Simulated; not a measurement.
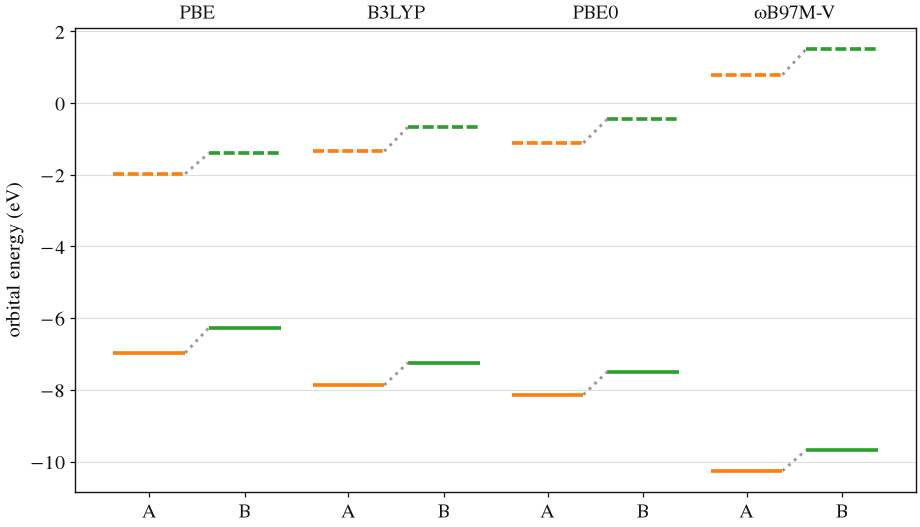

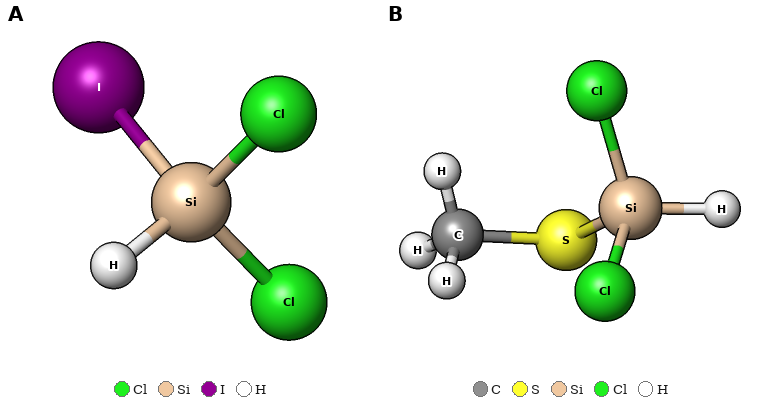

One change: A, SiHICl₂ (SMILES Cl[SiH](Cl)I), becomes B, CH₄Cl₂SSi (SMILES CS[SiH](Cl)Cl). I on Si is replaced by CH₃S (bound through S). HOMO (solid) and LUMO (dashed) computed in def2-TZVPP at PBE0-D4/def2-TZVP geometries, both minima by their frequencies, gas phase. Empty levels above zero depend strongly on the basis.

Question: What does the change do to HOMO and LUMO?

Answer: PBE: the HOMO rises by 0.70 eV, the LUMO rises by 0.58 eV, and the separation goes from 5.00 to 4.87 eV. B3LYP: the HOMO rises by 0.62 eV, the LUMO rises by 0.68 eV, and the separation goes from 6.52 to 6.58 eV. PBE0: the HOMO rises by 0.64 eV, the LUMO rises by 0.66 eV, and the separation goes from 7.02 to 7.05 eV. ωB97M-V: the HOMO rises by 0.58 eV, the LUMO rises by 0.72 eV, and the separation goes from 11.05 to 11.18 eV.

Question: Do the functionals agree on the effect?

Answer: They agree on the direction for both levels; the HOMO shift lies between 0.58 and 0.70 eV and the LUMO shift between 0.58 and 0.72 eV, while the separations themselves differ by up to 6.3 eV between functionals.

Known limits of this run: core potentials past krypton; spin-orbit coupling is left out, and with I it can shift these values; one conformer of each flexible molecule.
